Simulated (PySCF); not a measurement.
Geometry relaxation, with input and output: C3H7P

The run: geometry relaxation of C3H7P. Method and program: PBE0-D3(BJ)/def2-SVP geometry optimisation, gas phase (PySCF 2.14.0).

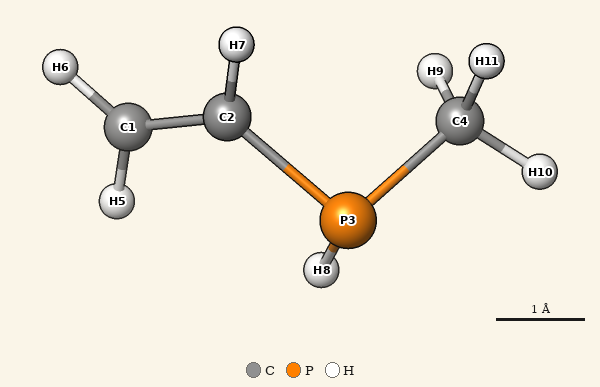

Fig. 1: The input geometry (ball-and-stick view, seen at a tilt; atoms are numbered from 1 in the order of the input).

## Input file
```
{"job": {"xc": "PBE0", "basis": "def2-SVP", "d3": "d3bj", "grid": 1, "shake": 0.01, "kind": "geom"}, "charge": 0, "multiplicity": 1}
C      1.975960    -0.197840    -0.581010
C      0.943370    -0.343930     0.254530
P     -0.307850     0.921670     0.668570
C     -1.761940    -0.013080     0.132010
H      2.088950     0.741580    -1.140610
H      2.683620    -0.939540    -0.764310
H      0.854590    -1.265480     0.815100
H     -0.125620     1.663920    -0.511550
H     -1.654890    -0.458430    -0.826540
H     -2.643980     0.665860     0.118860
H     -2.014090    -0.800560     0.872700
```

The first line tells a small driver script what to run in PySCF; the rest is the geometry in Å.

Launched with:
```bash
OMP_NUM_THREADS=1 python <driver script> task.json out
```

## What the program printed
```
step   0  E = -459.38123388  max force = 0.036436
step   1  E = -459.38617352  max force = 0.009790
step   2  E = -459.38647704  max force = 0.001606
step   3  E = -459.38649158  max force = 0.001814
step   4  E = -459.38651146  max force = 0.000502
step   5  E = -459.38651520  max force = 0.000208
optimisation converged
```

## Trajectory as extended XYZ (Å, eV, eV/Å), 6 frames, from step=0 to step=5
```
11
Properties=species:S:1:pos:R:3:forces:R:3 step=0 energy=-12500.40009
C     1.9760   -0.1978   -0.5810   -1.6013   1.8736   0.1399
C     0.9434   -0.3439    0.2545    0.3379   0.4343  -0.0861
P    -0.3079    0.9217    0.6686    0.7653  -0.1171   0.4668
C    -1.7619   -0.0131    0.1320   -1.5891   0.2855   1.2367
H     2.0890    0.7416   -1.1406    0.0765  -0.1284   0.0016
H     2.6836   -0.9395   -0.7643    1.4401  -1.5905  -0.2286
H     0.8546   -1.2655    0.8151   -0.0920  -0.5231   0.2989
H    -0.1256    1.6639   -0.5115    0.0399   0.3912  -0.3573
H    -1.6549   -0.4584   -0.8265    0.1461  -0.5946  -1.2438
H    -2.6440    0.6659    0.1189    0.2872  -0.2115  -0.0455
H    -2.0141   -0.8006    0.8727    0.1894   0.1806  -0.1826
11
Properties=species:S:1:pos:R:3:forces:R:3 step=1 energy=-12500.53450
C     1.9802   -0.1663   -0.6362    0.5034  -0.4363  -0.1916
C     1.0055   -0.3271    0.2583   -0.2654  -0.0999   0.1331
P    -0.2714    0.8955    0.7093    0.0233   0.0539  -0.1024
C    -1.8046   -0.0182    0.1828    0.2681  -0.0911  -0.3484
H     2.0756    0.7361   -1.2461   -0.0327   0.0689  -0.0218
H     2.7418   -0.9543   -0.8066   -0.3061   0.3520   0.1174
H     0.9626   -1.2604    0.8422    0.0428   0.0953  -0.0463
H    -0.1165    1.7236   -0.4515   -0.0343  -0.0460   0.1004
H    -1.7186   -0.4580   -0.8299   -0.0354   0.1314   0.2270
H    -2.6593    0.6675    0.2147   -0.1020   0.0702   0.0204
H    -1.9890   -0.8260    0.9001   -0.0618  -0.0983   0.1123
11
Properties=species:S:1:pos:R:3:forces:R:3 step=2 energy=-12500.54276
C     1.9841   -0.1790   -0.6425    0.0547   0.0141  -0.0202
C     1.0013   -0.3323    0.2493   -0.0342  -0.0343   0.0261
P    -0.2695    0.8927    0.7066    0.0225  -0.0472  -0.0456
C    -1.8015   -0.0176    0.1799    0.0274  -0.0146  -0.0241
H     2.0623    0.7233   -1.2585    0.0239  -0.0070  -0.0117
H     2.7582   -0.9434   -0.7850   -0.0826   0.0508   0.0146
H     0.9694   -1.2547    0.8452    0.0129   0.0044   0.0233
H    -0.1263    1.7280   -0.4441    0.0041   0.0036   0.0030
H    -1.7243   -0.4411   -0.8327   -0.0070   0.0250   0.0264
H    -2.6585    0.6709    0.2250   -0.0086  -0.0120   0.0131
H    -1.9888   -0.8344    0.8939   -0.0131   0.0171  -0.0050
11
Properties=species:S:1:pos:R:3:forces:R:3 step=3 energy=-12500.54315
C     1.9822   -0.1738   -0.6426    0.0031  -0.0251   0.0195
C     1.0019   -0.3399    0.2508    0.0017   0.0933  -0.0448
P    -0.2669    0.8861    0.7026   -0.0326  -0.0256   0.0244
C    -1.8030   -0.0172    0.1787   -0.0175   0.0167   0.0414
H     2.0646    0.7244   -1.2646   -0.0400  -0.0046   0.0268
H     2.7547   -0.9345   -0.7813    0.0474  -0.0444  -0.0132
H     0.9804   -1.2581    0.8531    0.0129  -0.0025  -0.0049
H    -0.1226    1.7215   -0.4470    0.0122  -0.0001  -0.0103
H    -1.7325   -0.4353   -0.8345   -0.0007  -0.0099  -0.0307
H    -2.6583    0.6739    0.2305    0.0094  -0.0122   0.0060
H    -1.9940   -0.8347    0.8913    0.0040   0.0144  -0.0142
11
Properties=species:S:1:pos:R:3:forces:R:3 step=4 energy=-12500.54370
C     1.9865   -0.1767   -0.6428   -0.0258   0.0224  -0.0010
C     1.0040   -0.3348    0.2492   -0.0028  -0.0031   0.0032
P    -0.2690    0.8857    0.7032   -0.0050   0.0040  -0.0010
C    -1.8050   -0.0174    0.1787    0.0046   0.0055   0.0093
H     2.0648    0.7209   -1.2655   -0.0050  -0.0006  -0.0004
H     2.7578   -0.9397   -0.7811    0.0227  -0.0180   0.0007
H     0.9835   -1.2520    0.8536    0.0014  -0.0054   0.0027
H    -0.1252    1.7237   -0.4450    0.0044   0.0013  -0.0027
H    -1.7363   -0.4314   -0.8368   -0.0026  -0.0045  -0.0140
H    -2.6611    0.6716    0.2356    0.0045   0.0018   0.0050
H    -1.9937   -0.8374    0.8880    0.0035  -0.0035  -0.0018
11
Properties=species:S:1:pos:R:3:forces:R:3 step=5 energy=-12500.54380
C     1.9840   -0.1771   -0.6430   -0.0039   0.0029  -0.0058
C     1.0041   -0.3369    0.2513   -0.0007  -0.0068   0.0090
P    -0.2680    0.8851    0.7033   -0.0098  -0.0014   0.0001
C    -1.8040   -0.0169    0.1778    0.0024   0.0032  -0.0051
H     2.0541    0.7202   -1.2668    0.0107  -0.0010  -0.0059
H     2.7601   -0.9366   -0.7815   -0.0033   0.0026   0.0000
H     0.9861   -1.2531    0.8576    0.0029   0.0040   0.0019
H    -0.1219    1.7224   -0.4454    0.0044  -0.0024   0.0008
H    -1.7366   -0.4293   -0.8390   -0.0018   0.0029   0.0018
H    -2.6592    0.6727    0.2370   -0.0029   0.0008   0.0032
H    -1.9922   -0.8381    0.8857    0.0020  -0.0049   0.0001
```

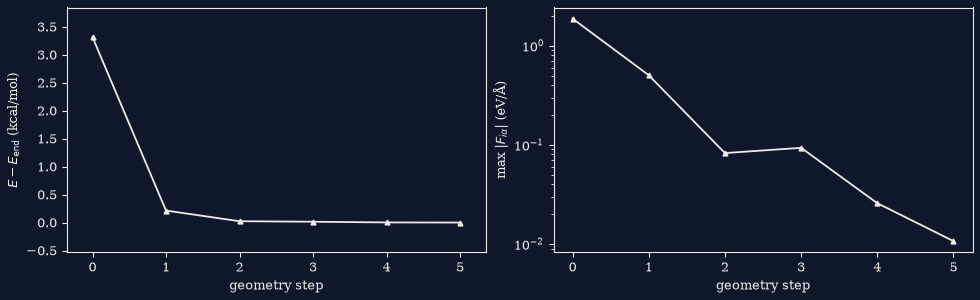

Fig. 2: Progress of the relaxation, step by step (steps are counted from 0).

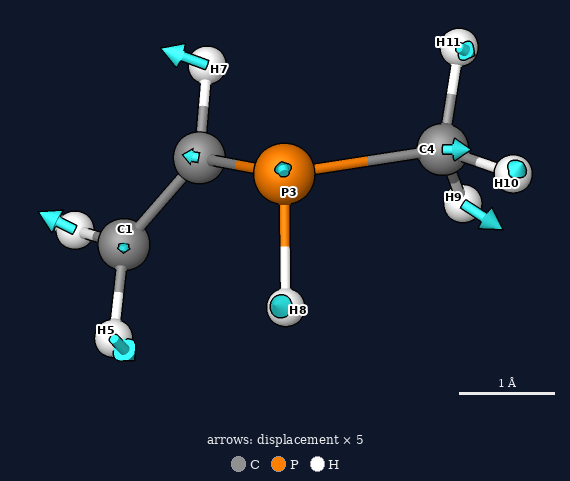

Fig. 3: The starting structure with the displacements as teal arrows, magnified 5 times (ball-and-stick view, seen at a tilt). The two geometries are laid on each other by the best rigid fit. The largest moves after the best rigid fit, 0.11 Å, are those of H7 and H9. By element the largest moves are H 0.11 Å, C 0.06 Å, P 0.04 Å. Among the contacts that change: C1–H6 1.041 → 1.095 Å, P3–C4 1.810 → 1.857 Å, C4–H9 1.062 → 1.099 Å, P3–H8 1.406 → 1.429 Å. Among the angles that change: C2–P3–C4 97.2° → 100.5°, C2–C1–H6 123.9° → 121.4°, H10–C4–H11 105.1° → 107.5°. The energy falls by 3.31 kcal/mol in 5 geometry steps. Largest force component: 1.9 eV/Å at the start, 0.011 eV/Å at the end. (Atoms are counted from 1 in the order of the input.)

## Summary

| quantity | value |
| --- | --- |
| outcome | converged |
| total energy | −459.386515 hartree |
| dipole moment | 1.18 D |
| point group | C1 |
| hardware | 1 CPU thread, shared host |
| wall time | 10 s |
| peak memory | 0.39 GiB |

Hardware: one thread of Intel Xeon 6975P-C. The machine was shared with other jobs.
